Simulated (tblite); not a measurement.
**C$_{9}$H$_{8}$ (charge −1): geometry relaxation**

System: C$_{9}$H$_{8}$, charge −1, multiplicity 2.
Method: GFN2-xTB geometry optimisation, gas phase (tblite 0.8.0).

It belongs to a series of runs on one base structure; here: electron added.

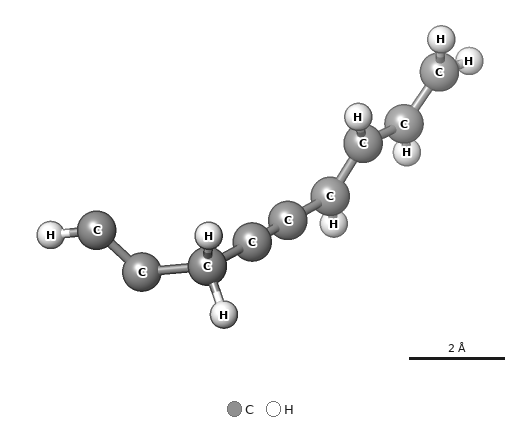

Figure 1. The structure as given in the input (ball-and-stick view, seen at a tilt).

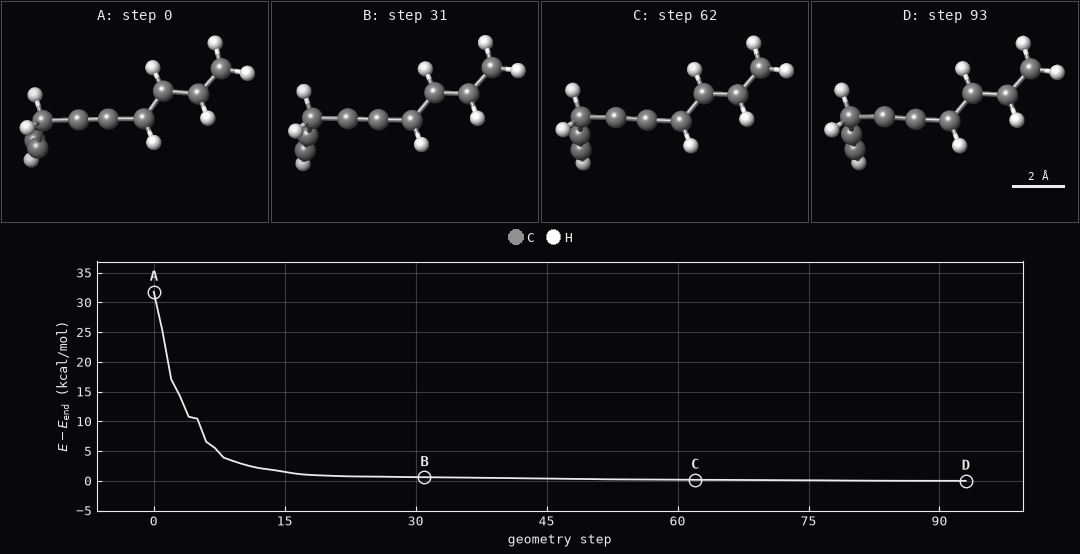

Figure 2. Frames of the relaxation (ball-and-stick view, seen at a tilt) above the curves, on which the letters mark them (steps are counted from 0).

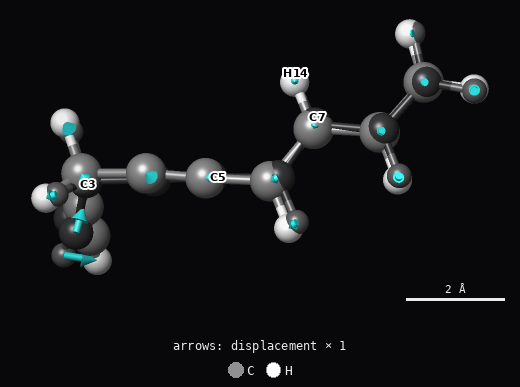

Figure 3. Start (faint) and end (solid) with the displacements as teal arrows, at true length (ball-and-stick view, seen at a tilt). The two geometries are laid on each other by the best rigid fit. The energy falls by 31.8 kcal/mol in 93 geometry steps. Largest force component: 4 eV/Å at the start, 0.007 eV/Å at the end. The atom that moves furthest after the best rigid fit is H10 (0.70 Å). By element the largest moves are H 0.70 Å, C 0.57 Å. Among the contacts that change: C1–C2 1.329 → 1.202 Å, C5–C6 1.447 → 1.373 Å, C6–C7 1.326 → 1.398 Å, C7–C8 1.448 → 1.396 Å. Among the angles that change: C2–C1–H10 121.0° → 178.4°, C1–C2–C3 121.8° → 174.7°, C3–C4–C5 177.9° → 157.7°. (Atoms are counted from 1 in the order of the input.)

The input and output of the run follow.

**The input**
```
{"job": {"kind": "relax", "xc": "GFN2-xTB", "basis": "xTB"}, "charge": -1, "multiplicity": 2}
C      4.496300    -0.910900     0.519400
C      3.976300     0.074200    -0.205000
C      3.008500     1.056600     0.378200
C      1.628400     0.763900    -0.049600
C      0.502300     0.485200    -0.378500
C     -0.838800     0.160000    -0.814900
C     -1.812100    -0.095000     0.049100
C     -3.112400    -0.409500    -0.505800
C     -4.179400    -0.695600     0.226700
H      5.177200    -1.596400     0.094800
H      3.252600     2.055600    -0.037600
H      3.065100     1.095000     1.488500
H     -1.005500     0.138700    -1.875900
H     -1.608200    -0.066900     1.113100
H     -3.255000    -0.420600    -1.577800
H     -4.172000    -0.705800     1.323100
H     -5.130400    -0.916600    -0.282800
```

The first line tells a small driver script what to run in tblite; the rest is the geometry in Å.

Command:
```bash
OMP_NUM_THREADS=1 python <driver script> task.json out
```

**Log**
```
step      E/eV     max force
  0    -633.15664    5.403
  1    -633.44482    6.917
  2    -633.79485    1.951
  3    -633.91742    1.488
  4    -634.06794    1.713
  5    -634.08233    4.363
  6    -634.25009    0.906
  7    -634.29545    0.819
  8    -634.36579    0.915
  9    -634.38879    0.474
 10    -634.40968    0.483
 11    -634.42751    0.391
 12    -634.44167    0.323
 13    -634.45043    0.357
 14    -634.45936    0.439
 15    -634.46990    0.270
 16    -634.48045    0.343
 17    -634.48816    0.459
 18    -634.49256    0.166
 19    -634.49543    0.104
 20    -634.49775    0.112
 21    -634.50005    0.117
 22    -634.50204    0.091
 23    -634.50325    0.077
 24    -634.50388    0.078
 25    -634.50438    0.065
 26    -634.50500    0.065
 27    -634.50586    0.083
 28    -634.50690    0.075
 29    -634.50779    0.080
 30    -634.50840    0.074
 31    -634.50891    0.061
 32    -634.50948    0.060
 33    -634.51011    0.056
 34    -634.51069    0.066
 35    -634.51127    0.068
 36    -634.51196    0.079
 37    -634.51278    0.080
 38    -634.51355    0.102
 39    -634.51417    0.097
 40    -634.51479    0.084
 41    -634.51559    0.076
 42    -634.51652    0.083
 43    -634.51734    0.083
 44    -634.51798    0.084
 45    -634.51864    0.084
 46    -634.51946    0.078
 47    -634.52036    0.068
 48    -634.52111    0.058
 49    -634.52174    0.087
 50    -634.52244    0.115
 51    -634.52335    0.108
 52    -634.52419    0.081
 53    -634.52470    0.074
 54    -634.52499    0.041
 55    -634.52526    0.050
 56    -634.52562    0.052
 57    -634.52600    0.065
 58    -634.52630    0.040
 59    -634.52655    0.046
 60    -634.52688    0.049
 61    -634.52732    0.057
 62    -634.52776    0.061
 63    -634.52805    0.035
 64    -634.52823    0.028
 65    -634.52838    0.034
 66    -634.52863    0.052
 67    -634.52896    0.058
 68    -634.52929    0.035
 69    -634.52957    0.035
 70    -634.52985    0.040
 71    -634.53017    0.064
 72    -634.53055    0.069
 73    -634.53091    0.043
 74    -634.53117    0.039
 75    -634.53137    0.038
 76    -634.53165    0.083
 77    -634.53210    0.074
 78    -634.53265    0.100
 79    -634.53314    0.052
 80    -634.53351    0.054
 81    -634.53380    0.057
 82    -634.53412    0.044
 83    -634.53441    0.047
 84    -634.53465    0.040
 85    -634.53484    0.028
 86    -634.53500    0.041
 87    -634.53512    0.035
 88    -634.53518    0.023
 89    -634.53521    0.012
 90    -634.53523    0.011
 91    -634.53526    0.014
 92    -634.53527    0.013
 93    -634.53528    0.008
```

**Trajectory as extended XYZ (Å, eV, eV/Å), 13 of the 94 frames kept, from step=0 to step=93**
```
17
Properties=species:S:1:pos:R:3:forces:R:3 step=0 energy=-633.15664
C     4.4963   -0.9109    0.5194   -1.6150   3.4860  -3.5010
C     3.9763    0.0742   -0.2050    1.3270  -3.3970   3.9870
C     3.0085    1.0566    0.3782   -0.9090   0.7010  -0.9030
C     1.6284    0.7639   -0.0496    0.9400   0.1530   0.5800
C     0.5023    0.4852   -0.3785   -1.8460  -0.5200  -0.8580
C    -0.8388    0.1600   -0.8149    3.9650   1.0070  -0.2890
C    -1.8121   -0.0950    0.0491   -2.4960  -0.6370   0.0200
C    -3.1124   -0.4095   -0.5058    1.7310   0.4310   0.5770
C    -4.1794   -0.6956    0.2267   -2.0630  -0.4880   0.9500
H     5.1772   -1.5964    0.0948    0.6210  -0.8170   0.1900
H     3.2526    2.0556   -0.0376    0.0370   0.0230   0.2940
H     3.0651    1.0950    1.4885   -0.0310  -0.0200  -0.5000
H    -1.0055    0.1387   -1.8759    0.0260   0.0410  -0.2960
H    -1.6082   -0.0669    1.1131   -0.3800  -0.0930  -0.1050
H    -3.2550   -0.4206   -1.5778    0.4110   0.0940  -0.1100
H    -4.1720   -0.7058    1.3231   -0.0680  -0.0310  -0.5980
H    -5.1304   -0.9166   -0.2828    0.3510   0.0650   0.5610
17
Properties=species:S:1:pos:R:3:forces:R:3 step=8 energy=-634.36579
C     4.6016   -0.9332    0.1872   -0.2380   0.5660  -0.1310
C     3.9123    0.0573    0.1086    0.6290  -0.6600  -0.0790
C     2.9667    1.1364    0.3602   -0.0830  -0.2370   0.3210
C     1.6140    0.7740   -0.0354    0.4510   0.2650  -0.0650
C     0.5071    0.4665   -0.4356   -0.2290  -0.0570   0.0480
C    -0.7724    0.1740   -0.8362    0.2770   0.0320  -0.1310
C    -1.8416   -0.1076    0.0113   -0.0930  -0.0250   0.0620
C    -3.1092   -0.4088   -0.4709   -0.2610  -0.0660   0.0420
C    -4.2368   -0.7023    0.2543    0.0310   0.0100  -0.0320
H     5.2659   -1.7517    0.1849   -0.1700   0.0640  -0.1150
H     3.2903    2.1166   -0.0523    0.0190  -0.3740  -0.0070
H     3.0128    1.1713    1.4586   -0.2370   0.5180   0.1620
H    -0.9359    0.1691   -1.9130   -0.0860  -0.0200   0.0320
H    -1.6957   -0.0904    1.0834    0.1460   0.0130   0.0960
H    -3.1809   -0.4053   -1.5534   -0.2310  -0.0530  -0.1740
H    -4.2237   -0.7232    1.3355    0.0010   0.0020  -0.0610
H    -5.1814   -0.9308   -0.2222    0.0730   0.0220   0.0320
17
Properties=species:S:1:pos:R:3:forces:R:3 step=16 energy=-634.48045
C     4.6564   -0.9172    0.1289   -0.2430   0.1910   0.1480
C     3.9241    0.0320    0.2385    0.0850  -0.2950   0.0090
C     2.9726    1.1220    0.4117    0.0180   0.0890   0.1000
C     1.6331    0.8090   -0.0661    0.1990   0.0430   0.0520
C     0.5171    0.4525   -0.4038   -0.0840  -0.0390  -0.0390
C    -0.7553    0.1689   -0.8358    0.0930   0.0090  -0.1410
C    -1.8432   -0.1142   -0.0149   -0.1670  -0.0500   0.1170
C    -3.1223   -0.4131   -0.4801   -0.1930  -0.0470  -0.0050
C    -4.2426   -0.7020    0.2568   -0.0190  -0.0090   0.0640
H     5.2475   -1.7856    0.1048    0.0200   0.0430  -0.1410
H     3.3646    2.0269   -0.0821    0.0220   0.0050  -0.0770
H     2.9243    1.3369    1.4926    0.0020   0.0180  -0.0100
H    -0.9300    0.1716   -1.9049    0.0730   0.0050  -0.2090
H    -1.6786   -0.0982    1.0515    0.0000  -0.0250   0.2700
H    -3.2567   -0.4234   -1.5572    0.0610   0.0230  -0.1940
H    -4.2249   -0.7239    1.3359    0.0120   0.0030   0.0230
H    -5.1932   -0.9304   -0.2110    0.1210   0.0360   0.0340
17
Properties=species:S:1:pos:R:3:forces:R:3 step=23 energy=-634.50325
C     4.6372   -0.9224    0.1665   -0.0590   0.0020  -0.0390
C     3.8936    0.0124    0.2937    0.0310  -0.0630   0.0060
C     2.9694    1.1293    0.4324    0.0230  -0.0070   0.0080
C     1.6381    0.8139   -0.0681   -0.0090   0.0330   0.0690
C     0.5214    0.4496   -0.4020   -0.0180  -0.0040   0.0060
C    -0.7491    0.1616   -0.8435   -0.0110  -0.0100  -0.0040
C    -1.8446   -0.1203   -0.0181   -0.0170  -0.0180  -0.0140
C    -3.1268   -0.4154   -0.4871   -0.0270  -0.0100   0.0070
C    -4.2391   -0.7017    0.2641    0.0190   0.0070  -0.0140
H     5.2414   -1.7703    0.0224   -0.0210   0.0150   0.0110
H     3.3959    1.9925   -0.1055   -0.0180   0.0340  -0.0210
H     2.9091    1.3950    1.4994   -0.0090   0.0180   0.0050
H    -0.9019    0.1687   -1.9217   -0.0110  -0.0270   0.0100
H    -1.6889   -0.1122    1.0581    0.0250  -0.0010  -0.0340
H    -3.2581   -0.4217   -1.5705    0.0300   0.0090   0.0210
H    -4.2140   -0.7212    1.3449    0.0260   0.0050  -0.0600
H    -5.1907   -0.9258   -0.1999    0.0450   0.0170   0.0430
17
Properties=species:S:1:pos:R:3:forces:R:3 step=31 energy=-634.50891
C     4.5950   -0.9401    0.1486    0.0020   0.0320  -0.0070
C     3.8750    0.0075    0.3110   -0.0130  -0.0040  -0.0070
C     2.9627    1.1358    0.4465    0.0040   0.0090   0.0140
C     1.6183    0.8376   -0.0271    0.0110   0.0180  -0.0180
C     0.5217    0.4480   -0.3959   -0.0010  -0.0230  -0.0310
C    -0.7422    0.1517   -0.8476   -0.0070  -0.0150  -0.0040
C    -1.8368   -0.1306   -0.0244   -0.0230  -0.0070  -0.0040
C    -3.1185   -0.4176   -0.4974   -0.0230  -0.0080   0.0220
C    -4.2267   -0.6976    0.2611    0.0090  -0.0010   0.0000
H     5.2236   -1.7692    0.0029   -0.0570  -0.0200   0.0050
H     3.3876    1.9826   -0.1190    0.0030   0.0200   0.0010
H     2.9166    1.4289    1.5062    0.0420  -0.0010   0.0330
H    -0.8952    0.1452   -1.9253    0.0340   0.0020  -0.0030
H    -1.6756   -0.1207    1.0504   -0.0180  -0.0080  -0.0140
H    -3.2438   -0.4162   -1.5817   -0.0110  -0.0100   0.0430
H    -4.1815   -0.7159    1.3408    0.0010  -0.0020  -0.0370
H    -5.1874   -0.9173   -0.1843    0.0450   0.0180   0.0070
17
Properties=species:S:1:pos:R:3:forces:R:3 step=39 energy=-634.51417
C     4.5553   -0.9358    0.1274    0.0210  -0.0930   0.0190
C     3.8398    0.0086    0.3190   -0.0160   0.0890  -0.0210
C     2.9589    1.1570    0.4656   -0.0230   0.0220  -0.0100
C     1.6008    0.8832    0.0085   -0.0100   0.0050  -0.0230
C     0.5392    0.4321   -0.3961   -0.0420   0.0050  -0.0060
C    -0.7215    0.1291   -0.8563   -0.0030  -0.0010   0.0140
C    -1.8221   -0.1461   -0.0380   -0.0130  -0.0160   0.0120
C    -3.1085   -0.4236   -0.5034    0.0170  -0.0090  -0.0090
C    -4.2103   -0.6953    0.2653    0.0130   0.0050  -0.0100
H     5.1412   -1.7947   -0.0180   -0.0130  -0.0290  -0.0190
H     3.3826    1.9908   -0.1181    0.0420   0.0300   0.0000
H     2.9492    1.4610    1.5229   -0.0300  -0.0060   0.0240
H    -0.8661    0.1177   -1.9362    0.0310   0.0000   0.0350
H    -1.6714   -0.1360    1.0381    0.0400   0.0060  -0.0060
H    -3.2464   -0.4224   -1.5845    0.0040  -0.0040  -0.0120
H    -4.1518   -0.7148    1.3433   -0.0230  -0.0040  -0.0100
H    -5.1758   -0.8987   -0.1745    0.0060   0.0010   0.0220
17
Properties=species:S:1:pos:R:3:forces:R:3 step=46 energy=-634.51946
C     4.5013   -0.9524    0.1306   -0.0460   0.0130  -0.0310
C     3.8254    0.0285    0.2916    0.0200  -0.0490   0.0450
C     2.9593    1.1855    0.4702   -0.0120  -0.0180  -0.0330
C     1.5934    0.9295    0.0172   -0.0080  -0.0160  -0.0530
C     0.5497    0.4333   -0.3861   -0.0050   0.0200   0.0040
C    -0.7030    0.1107   -0.8554    0.0020   0.0140   0.0070
C    -1.8081   -0.1665   -0.0435    0.0740   0.0240   0.0060
C    -3.0967   -0.4366   -0.5065    0.0510   0.0110  -0.0060
C    -4.1979   -0.6941    0.2659    0.0100  -0.0060  -0.0020
H     5.0515   -1.8323   -0.0408   -0.0410   0.0430   0.0120
H     3.3873    2.0286   -0.0979    0.0170   0.0160   0.0160
H     2.9542    1.4645    1.5349   -0.0020  -0.0080  -0.0020
H    -0.8304    0.0927   -1.9374   -0.0070  -0.0050   0.0310
H    -1.6493   -0.1465    1.0310   -0.0160  -0.0140   0.0200
H    -3.2359   -0.4325   -1.5869   -0.0020  -0.0150  -0.0250
H    -4.1399   -0.7157    1.3418    0.0200   0.0060   0.0640
H    -5.1680   -0.8846   -0.1636   -0.0550  -0.0160  -0.0520
17
Properties=species:S:1:pos:R:3:forces:R:3 step=54 energy=-634.52499
C     4.4003   -0.9753    0.1002    0.0130  -0.0070   0.0100
C     3.7942    0.0417    0.3047   -0.0190   0.0060  -0.0180
C     2.9602    1.2211    0.4767   -0.0010   0.0080   0.0060
C     1.5996    0.9902   -0.0065   -0.0120   0.0070   0.0190
C     0.5657    0.4487   -0.3776    0.0090  -0.0030  -0.0100
C    -0.6768    0.0973   -0.8487    0.0080   0.0040  -0.0140
C    -1.7823   -0.1861   -0.0417    0.0180   0.0090   0.0040
C    -3.0706   -0.4533   -0.5095    0.0200  -0.0030   0.0170
C    -4.1732   -0.6979    0.2658   -0.0080  -0.0080  -0.0010
H     4.9177   -1.8729   -0.0700   -0.0070  -0.0150  -0.0080
H     3.4167    2.0641   -0.0672    0.0270  -0.0060  -0.0200
H     2.9391    1.4883    1.5437   -0.0210  -0.0050   0.0210
H    -0.7924    0.0556   -1.9303   -0.0390   0.0070  -0.0080
H    -1.6301   -0.1711    1.0341   -0.0130   0.0210   0.0050
H    -3.2118   -0.4558   -1.5908    0.0230   0.0000   0.0190
H    -4.1144   -0.7103    1.3434    0.0140   0.0070   0.0100
H    -5.1488   -0.8723   -0.1616   -0.0130  -0.0240  -0.0310
17
Properties=species:S:1:pos:R:3:forces:R:3 step=62 energy=-634.52776
C     4.3666   -0.9847    0.0985   -0.0410   0.0450   0.0030
C     3.7718    0.0397    0.3013    0.0050  -0.0290  -0.0060
C     2.9589    1.2321    0.4776   -0.0060   0.0090   0.0150
C     1.5969    1.0242   -0.0182    0.0420   0.0190   0.0110
C     0.5766    0.4592   -0.3946   -0.0260   0.0060   0.0200
C    -0.6697    0.0998   -0.8466    0.0030   0.0210  -0.0110
C    -1.7667   -0.1826   -0.0280   -0.0050   0.0160  -0.0060
C    -3.0503   -0.4615   -0.5010   -0.0090  -0.0040   0.0090
C    -4.1597   -0.7067    0.2632   -0.0070  -0.0020   0.0000
H     4.8518   -1.8958   -0.0866    0.0300  -0.0470  -0.0040
H     3.4405    2.0716   -0.0508   -0.0190  -0.0070  -0.0180
H     2.9249    1.4883    1.5474    0.0050  -0.0060   0.0070
H    -0.8091    0.0527   -1.9249    0.0070  -0.0010  -0.0220
H    -1.6204   -0.1545    1.0481    0.0200   0.0140  -0.0050
H    -3.1802   -0.4721   -1.5835    0.0120  -0.0110   0.0090
H    -4.1117   -0.7049    1.3419   -0.0120  -0.0050  -0.0140
H    -5.1274   -0.8928   -0.1790    0.0040  -0.0180   0.0120
17
Properties=species:S:1:pos:R:3:forces:R:3 step=70 energy=-634.52985
C     4.3324   -0.9990    0.0930   -0.0330   0.0220  -0.0020
C     3.7467    0.0294    0.3020    0.0330  -0.0110  -0.0170
C     2.9575    1.2366    0.4826    0.0000  -0.0010  -0.0010
C     1.5941    1.0549   -0.0199    0.0160   0.0010   0.0350
C     0.5778    0.4817   -0.3960   -0.0150   0.0120  -0.0240
C    -0.6661    0.1204   -0.8509   -0.0070  -0.0020   0.0050
C    -1.7563   -0.1625   -0.0236   -0.0150  -0.0110   0.0020
C    -3.0352   -0.4679   -0.4921   -0.0190  -0.0100   0.0000
C    -4.1496   -0.7181    0.2630   -0.0090  -0.0130   0.0040
H     4.8035   -1.9168   -0.0986    0.0150  -0.0290   0.0020
H     3.4489    2.0683   -0.0485    0.0190  -0.0050   0.0180
H     2.9286    1.4870    1.5542   -0.0040   0.0170  -0.0170
H    -0.8073    0.0549   -1.9283    0.0240   0.0150  -0.0040
H    -1.5983   -0.1222    1.0501   -0.0200   0.0220   0.0060
H    -3.1543   -0.4989   -1.5754   -0.0120  -0.0020   0.0000
H    -4.1220   -0.7059    1.3421    0.0270   0.0080  -0.0020
H    -5.1075   -0.9300   -0.1887    0.0020  -0.0150  -0.0060
17
Properties=species:S:1:pos:R:3:forces:R:3 step=78 energy=-634.53265
C     4.2752   -1.0286    0.0773    0.0630  -0.0780  -0.0010
C     3.7315    0.0192    0.2992   -0.0450   0.0780   0.0100
C     2.9643    1.2416    0.4872    0.0260   0.0040   0.0080
C     1.5947    1.0864   -0.0080    0.0200   0.0130  -0.0070
C     0.5750    0.5263   -0.3958    0.0360  -0.0110   0.0000
C    -0.6632    0.1514   -0.8534   -0.0110   0.0130   0.0340
C    -1.7523   -0.1351   -0.0246   -0.0570   0.0060  -0.0140
C    -3.0220   -0.4830   -0.4903   -0.0350   0.0030  -0.0150
C    -4.1348   -0.7455    0.2631   -0.0160  -0.0040   0.0170
H     4.7451   -1.9508   -0.1055   -0.0330   0.0250  -0.0020
H     3.4740    2.0664   -0.0396   -0.0160  -0.0280   0.0030
H     2.9454    1.4917    1.5593    0.0000  -0.0090  -0.0150
H    -0.7931    0.0724   -1.9316   -0.0060   0.0040   0.0150
H    -1.6039   -0.0591    1.0496   -0.0070  -0.0050  -0.0340
H    -3.1419   -0.5417   -1.5725    0.0320  -0.0080  -0.0050
H    -4.1179   -0.7027    1.3416    0.0280  -0.0010   0.0020
H    -5.0829   -0.9968   -0.1909    0.0230  -0.0030   0.0050
17
Properties=species:S:1:pos:R:3:forces:R:3 step=85 energy=-634.53484
C     4.2425   -1.0489    0.0755    0.0240  -0.0110   0.0010
C     3.7194    0.0099    0.2976   -0.0130   0.0070  -0.0030
C     2.9740    1.2444    0.4902    0.0000  -0.0060  -0.0090
C     1.6011    1.1117   -0.0064   -0.0150  -0.0090   0.0010
C     0.5765    0.5555   -0.3895    0.0020   0.0050   0.0230
C    -0.6645    0.1862   -0.8470   -0.0010   0.0010  -0.0030
C    -1.7613   -0.1014   -0.0294    0.0060   0.0020   0.0120
C    -3.0178   -0.4918   -0.4974    0.0150   0.0020   0.0010
C    -4.1224   -0.7695    0.2632    0.0080   0.0080  -0.0140
H     4.6894   -1.9803   -0.1163   -0.0210   0.0150   0.0040
H     3.4949    2.0613   -0.0365   -0.0030  -0.0120   0.0060
H     2.9611    1.4908    1.5632   -0.0110   0.0010  -0.0200
H    -0.7890    0.0942   -1.9244    0.0120   0.0050  -0.0190
H    -1.6252   -0.0055    1.0437   -0.0070  -0.0030   0.0200
H    -3.1224   -0.5825   -1.5791   -0.0140   0.0010   0.0150
H    -4.1015   -0.7006    1.3409    0.0100  -0.0020  -0.0260
H    -5.0617   -1.0616   -0.1834    0.0060  -0.0030   0.0110
17
Properties=species:S:1:pos:R:3:forces:R:3 step=93 energy=-634.53528
C     4.2288   -1.0532    0.0736   -0.0030   0.0020   0.0030
C     3.7083    0.0068    0.2966    0.0040  -0.0040  -0.0010
C     2.9745    1.2473    0.4908    0.0000   0.0000  -0.0010
C     1.6006    1.1239   -0.0049   -0.0070   0.0000  -0.0030
C     0.5763    0.5645   -0.3837    0.0050   0.0020   0.0040
C    -0.6620    0.1932   -0.8451    0.0000   0.0010   0.0000
C    -1.7592   -0.0952   -0.0288    0.0010   0.0000   0.0000
C    -3.0114   -0.4954   -0.4992   -0.0020   0.0020   0.0000
C    -4.1151   -0.7739    0.2614    0.0010  -0.0020   0.0010
H     4.6566   -1.9920   -0.1225   -0.0020   0.0010   0.0020
H     3.5013    2.0599   -0.0356    0.0010  -0.0010   0.0000
H     2.9616    1.4937    1.5632    0.0020   0.0020  -0.0020
H    -0.7802    0.0981   -1.9234   -0.0010   0.0010   0.0000
H    -1.6285    0.0062    1.0449    0.0000  -0.0030   0.0000
H    -3.1150   -0.5930   -1.5799   -0.0010   0.0030  -0.0010
H    -4.0916   -0.6999    1.3380    0.0010  -0.0010   0.0020
H    -5.0520   -1.0789   -0.1805   -0.0010  -0.0020  -0.0030
```

**Key numbers**

- outcome: converged
- total energy: −634.5353 eV
- hardware: 1 CPU thread, shared host
- wall time: 0.6 s
- peak memory: 0.24 GiB

Hardware used: one thread of Arm Neoverse V1. The machine was shared with other jobs.
